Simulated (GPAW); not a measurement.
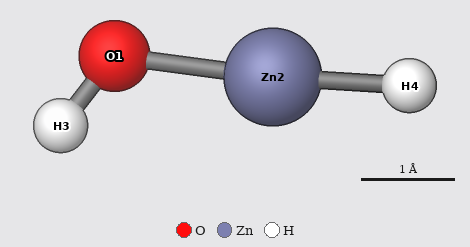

*The structure as given in the input (ball-and-stick view, seen at a tilt; atoms are numbered from 1 in the order of the input). Sticks mark near contacts.*

# Property calculation, with input and output: ZnH2O

System: ZnH2O, SMILES [OH][ZnH].
Method: PBE/real-space grid, RKS, scalar-relativistic datasets (GPAW 26.7.0).

The geometry comes from this level: PBE0-D4/def2-TZVP.

**Input (run_sp.py)**
```python
import numpy as np
from ase.io import read
from ase.units import Debye
from gpaw import GPAW

mol = read('run.xyz')
mol.center(vacuum=4.5)

calc = GPAW(mode='fd', xc='PBE', maxiter=150, h=0.18, txt='-')
mol.calc = calc

energy = mol.get_potential_energy()
print(f'Energy                  {energy:.5f} eV')
forces = mol.get_forces()
print('Forces (eV/Ang)')
for symbol, f in zip(mol.symbols, forces):
    print(f'{symbol:2} {f[0]:9.4f} {f[1]:9.4f} {f[2]:9.4f}')
dipole = mol.get_dipole_moment() / Debye
print(f'Dipole                  {np.linalg.norm(dipole):.3f} D')
homo, lumo = calc.get_homo_lumo()
print(f'HOMO: {homo:.3f} eV')
print(f'LUMO                    {lumo:.3f} eV')
print(f'Gap                     {lumo - homo:.3f} eV')
```

**File run.xyz**
```
4

O      0.383200    -0.976300     0.546000
Zn     0.072800     0.593300    -0.221100
H     -0.305200    -1.640400     0.498600
H     -0.095300     1.963200    -0.843900
```

Machine: 1 thread of AMD EPYC (Zen 3), 189 GiB of memory available, shared host.

Run as:
```bash
OMP_NUM_THREADS=1 python run_sp.py
```

**What the program printed**
```
__  _  _
 | _ |_)|_||  |
 |__||  | ||/\| - 26.7.0

units:  Angstrom and eV
cores:  1
OpenMP: False

Versions:
  Python: 3.12.14
  ASE:    3.29.0
  Numpy:  2.5.5
  Scipy:  1.18.1
  Libxc:  7.0.0

Input parameters:
  mode=FD(),
  h=0.18,
  maxiter=150,
  xc=XC(name='PBE')

Diagonalizing LCAO Hamiltonian
Converting LCAO to fd mode
         .-----------------------.
        /|                       |
       / |                       |
      /  |                       |
     /   |                       |
    /    |                       |
   /     |                       |
  /      |                       |
 *       |                       |
 |       |                       |
 |       |       On              |
 |       |     H                 |
 |       |                       |
 |       .-----------------------.
 |      /                       /
 |     /                       /
 |    /                       /
 |   /                       /
 |  /                       /
 | /                       /
 |/                       /
 *-----------------------*

Atoms  # Å, Bohr magnetons
|   | symbol |        x |        y |        z |    initial magnetic moments |
|---|--------|----------|----------|----------|-----------------------------|
| 0 |      O | 5.188400 | 5.164100 | 5.889900 | ( 0.0000,  0.0000,  0.0000) |
| 1 |     Zn | 4.878000 | 6.733700 | 5.122800 | ( 0.0000,  0.0000,  0.0000) |
| 2 |      H | 4.500000 | 4.500000 | 5.842500 | ( 0.0000,  0.0000,  0.0000) |
| 3 |      H | 4.709900 | 8.103600 | 4.500000 | ( 0.0000,  0.0000,  0.0000) |

Unit cell  # Å
| periodic |        x |         y |         z |   lengths |    angles |
|----------|----------|-----------|-----------|-----------|-----------|
|       no | 9.688400 |  0.000000 |  0.000000 |  9.688400 | 90.000000 |
|       no | 0.000000 | 12.603600 |  0.000000 | 12.603600 | 90.000000 |
|       no | 0.000000 |  0.000000 | 10.389900 | 10.389900 | 90.000000 |

Number of symmetries: 1
Symmetry operations  # r_c * U_cc + t_c -> r_c
|   | kind |            matrix            |
|---|------|------------------------------|
| 0 |  E   |  1, 0, 0,  0, 1, 0,  0, 0, 1 |

BZ-sampling:
  Number of BZ points: 1
  Number of IBZ points: 1

  Monkhorst-Pack size: [1, 1, 1]
  Monkhorst-Pack shift: [0, 0, 0]

K-points  # in reciprocal-cell coordinates
|   |                                coordinates |     weight |
|---|--------------------------------------------|------------|
| 0 | (  0.00000000,   0.00000000,   0.00000000) | 1.00000000 |

Uniform wave function grid shape: (np.int64(51), np.int64(71), np.int64(55))
Spin-components: 1 (collinear spins)
Bands:           15
Projectors:      17
Spin-degeneracy: 2
Datatype:        float64

  Storage: CPU
  Wave functions: 23_898_600 bytes (23_898_600 per core)

Parallelization:
  kpt:    1
  domain: 1
  band:   1

Density:
  Valence electrons: 20.0
  Components: 1
  Grid points: [52 72 56]
  Charge: 0.0  # |e|

Potential:
  Grid points: [52 72 56]

species:
  O:
    name:    Oxygen
    Z:       8.0
    valence: 6
    core:    2
    charge:  0.0  # [|e|]
    file:    O.PBE.gz
    compensation charges:
      type: gauss
      rc: 0.21  # [Å]
      lmax: 2
    cutoffs:
      filter: 1.17  # [Å]
      core: 0.83  # [Å]
    projectors
    | kind |    occ | energy [eV] | rcut [Å] |
    |------|--------|-------------|----------|
    |   2s |  2.000 |     -23.961 |    0.688 |
    |   2p |  4.000 |      -9.029 |    0.598 |
    |    s |        |       3.251 |    0.688 |
    |    p |        |      18.182 |    0.598 |
    |    d |        |       0.000 |    0.619 |

    Using partial waves for O as LCAO basis

  Zn:
    name:    Zinc
    Z:       30.0
    valence: 12
    core:    18
    charge:  0.0  # [|e|]
    file:    Zn.PBE.gz
    compensation charges:
      type: gauss
      rc: 0.37  # [Å]
      lmax: 2
    cutoffs:
      filter: 2.14  # [Å]
      core: 2.28  # [Å]
    projectors
    | kind |    occ | energy [eV] | rcut [Å] |
    |------|--------|-------------|----------|
    |   4s |  2.000 |      -5.977 |    1.286 |
    |   4p |  0.000 |      -1.117 |    1.270 |
    |   3d | 10.000 |     -10.142 |    1.180 |
    |    s |        |      21.234 |    1.286 |
    |    p |        |      26.095 |    1.270 |
    |    d |        |      17.070 |    1.180 |

    Using partial waves for Zn as LCAO basis

  H:
    name:    Hydrogen
    Z:       1.0
    valence: 1
    core:    0
    charge:  0.0  # [|e|]
    file:    H.PBE.gz
    compensation charges:
      type: gauss
      rc: 0.15  # [Å]
      lmax: 2
    cutoffs:
      filter: 0.85  # [Å]
      core: 0.53  # [Å]
    projectors
    | kind |    occ | energy [eV] | rcut [Å] |
    |------|--------|-------------|----------|
    |   1s |  1.000 |      -6.494 |    0.476 |
    |    s |        |      20.717 |    0.476 |
    |    p |        |       0.000 |    0.476 |

    Using partial waves for H as LCAO basis

Reference energy: -50927.159279  # eV

eigensolver:
  PPCG
  Converge bands: occupied
  niter=2

density mixing:
  MSR1-Mixer
  Pratt-step length: 0.05
  Maximum mixing coefficient: 0.75
  Old densities: 10
  SVD Regularization: 0.005
  Good broyden scale: 1.0
  Trust region scale: 1.0
  Backstep threshold: 4.0
  History deletion threshold: 6.0
  Fourier metric: weight=20.0, sigma=0.015

occupation numbers:
  # Zero width

FastPoissonSolver using
    Stencil: 6*3+1=19 point O(h^6) finite-difference Laplacian
    FFT axes: []
    FST axes: [np.int64(0), np.int64(2), np.int64(1)]

xc functional:
  name: PBE with 2 nearest neighbor stencil
interpolation: tri-quintic # 5. degree polynomial

Initialization done in: 13.233 s

convergence criteria:
- Maximum [total energy] change in last 3 cyles: 0.0005 eV / valence electron
- Maximum integral of absolute [dens]ity change: 0.0001 electrons / valence electron
- Maximum integral of absolute [eigenst]ate change: 4e-08 eV^2 / valence electron
maximum number of iterations: 150

SCF iterations
|iter     |     time |      energy | eigst |  dens |
|---------|----------|-------------|-------|-------|
|iter:   1| 00:00:17 |  -17.738014 | +1.02 |       |
|iter:   2| 00:00:22 |  -17.031408 | -0.18 | -0.86 |
|iter:   3| 00:00:26 |  -14.821955 | +0.31 | -0.90 |
|iter:   4| 00:00:31 |  -14.754473 | -0.03 | -1.39 |
|iter:   5| 00:00:36 |  -14.743673 | -1.29 | -1.70 |
|iter:   6| 00:00:42 |  -14.744027 | -2.16 | -2.25 |
|iter:   7| 00:00:46 |  -14.744056c| -2.60 | -2.70 |
|iter:   8| 00:00:52 |  -14.744121c| -3.23 | -3.06 |
|iter:   9| 00:00:57 |  -14.744129c| -3.83 | -3.63 |
|iter:  10| 00:01:02 |  -14.744130c| -4.45 | -4.24c|
|iter:  11| 00:01:08 |  -14.744131c| -4.89 | -4.60c|
|iter:  12| 00:01:14 |  -14.744131c| -5.51 | -5.16c|
|iter:  13| 00:01:20 |  -14.744131c| -5.96 | -5.43c|
|iter:  14| 00:01:24 |  -14.744131c| -6.59 | -5.81c|
|iter:  15| 00:01:30 |  -14.744131c| -7.38 | -6.11c|
|iter:  16| 00:01:34 |  -14.744131c| -7.70c| -6.34c|

Converged in 16 steps
SCF loop duration: 80.175 s (5.011 s/step)
Energy contributions relative to reference atoms: (reference = -50927.159279)

Energy contributions:
  Kinetic:          15.284802
  Coulomb:         -16.886292
  Zero:              0.481118
  External:          0.000000
  Xc:              -13.623758
  Entropy:           0.000000
  Spinorbit:         0.000000
  ----------------------------
  Free energy:     -14.744131
  Extrapolated:    -14.744131

dipole moment: (-0.249445, 0.058569, -0.136789)  # |e|*Ang

Fermi level: -3.998
Eigenvalues  # (at kpt = [0.000, 0.000, 0.000])
| band index |      eig [eV] | occ [0-2] |
|------------|---------------|-----------|
|          0 |       -23.677 |     2.000 |
|        ... |               |           |
|          2 |       -11.564 |     2.000 |
|          3 |       -11.435 |     2.000 |
|          4 |       -11.392 |     2.000 |
|          5 |       -11.391 |     2.000 |
|          6 |       -10.140 |     2.000 |
|          7 |        -8.328 |     2.000 |
|          8 |        -7.322 |     2.000 |
|          9 |        -6.714 |     2.000 |
|         10 |        -1.282 |     0.000 |
|         11 |        -0.956 |     0.000 |
|         12 |        -0.852 |     0.000 |
|         13 |         0.550 |     0.000 |
|         14 |         0.926 |     0.000 |

Gap: 5.432 eV
Transition (v -> c):
  (s=0, k=0, n=9, [0.00, 0.00, 0.00]) -> (s=0, k=0, n=10, [0.00, 0.00, 0.00])
No difference between direct/indirect transitions
vacuum-level: 0.000  # V
Energy                  -14.74413 eV

Forces  # eV/Ang
|        x |        y |        z |
|----------|----------|----------|
|  0.52731 |  0.32565 |  0.06905 |  # O    0
| -0.11433 |  0.25112 | -0.14343 |  # Zn   1
| -0.48156 | -0.36610 | -0.07173 |  # H    2
|  0.04712 | -0.21736 |  0.10452 |  # H    3

Force computation time: 0.191  # s
Forces (eV/Ang)
O     0.5273    0.3256    0.0690
Zn   -0.1143    0.2511   -0.1434
H    -0.4816   -0.3661   -0.0717
H     0.0471   -0.2174    0.1045
Dipole                  1.395 D
HOMO: -6.714 eV
LUMO                    -1.282 eV
Gap                     5.432 eV
```

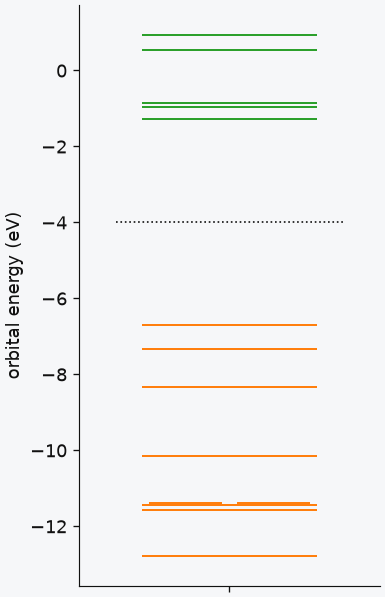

*Orbital energies near the frontier; the dotted line parts filled from empty levels, and levels within 0.02 eV of each other stand side by side.*

Highest filled −6.71 eV, lowest empty −1.28 eV, 5.43 eV apart.

**Summary**

| quantity | value |
| --- | --- |
| outcome | converged |
| energy relative to the program's reference atoms | −14.7441 eV |
| largest force | 0.624 eV/Å |
| HOMO | −6.71 eV |
| LUMO | −1.28 eV |
| dipole moment | 1.40 D |
| wall time | 95 s |
| peak memory | 0.56 GiB |
